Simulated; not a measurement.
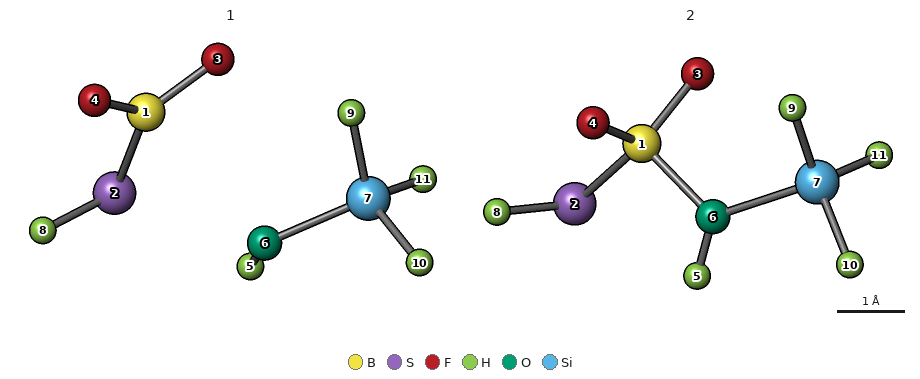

Two geometries of BSiH5SOF2, drawn at one scale. One is the start of a relaxation, the other its converged end. The picture is a ball-and-stick view, seen at a tilt.

These are results of UKS LDA/6-31G, not measurements. (collinear spin; force threshold 0.03 eV/Å; at most 50 steps)

Q: Which one is relaxed?

A: Structure 2 is the relaxed one. The run was meant to prepare an end point of a later path (reaction) calculation, from a guessed geometry; whether the relaxed structure still is that end point isn't judged here. After 12 accepted moves (13 points after the start) the energy has fallen by 22.0 kcal/mol. The largest force component goes from 0.55 to 0.011 eV/Å. The line search rejected the trial step at point 9 of the run, counted from 0. B1 moves most after the best rigid fit: 0.72 Å. Largest moves by element: B 0.72 Å, F 0.68 Å, O 0.56 Å, H 0.50 Å, Si 0.30 Å, S 0.17 Å. Some distances before and after: B1–O6 2.785 → 1.583 Å, B1–Si7 3.790 → 2.910 Å, B1–S2 1.870 → 1.928 Å, B1–F3 1.352 → 1.404 Å. New bonds form, among them: B1–O6 (2.78 → 1.58 Å). Among the angles between lasting bonds that change: S2–B1–F4 121.6° → 114.5°, O6–Si7–H10 110.0° → 103.4°, F3–B1–F4 119.5° → 113.2°. Among other motions, groups turn about O6–Si7 by about 70°. Cost: 28 s on 2 threads of AMD EPYC 7B13 (Zen 3), with other jobs on the host, peak memory 0.23 GiB.

Limits of the set-up: the start holds two separate molecules, 2.7 Å apart at their closest, whose relative position is a soft coordinate and is computed without a dispersion correction; the basis has no polarisation functions, which atoms past neon need.
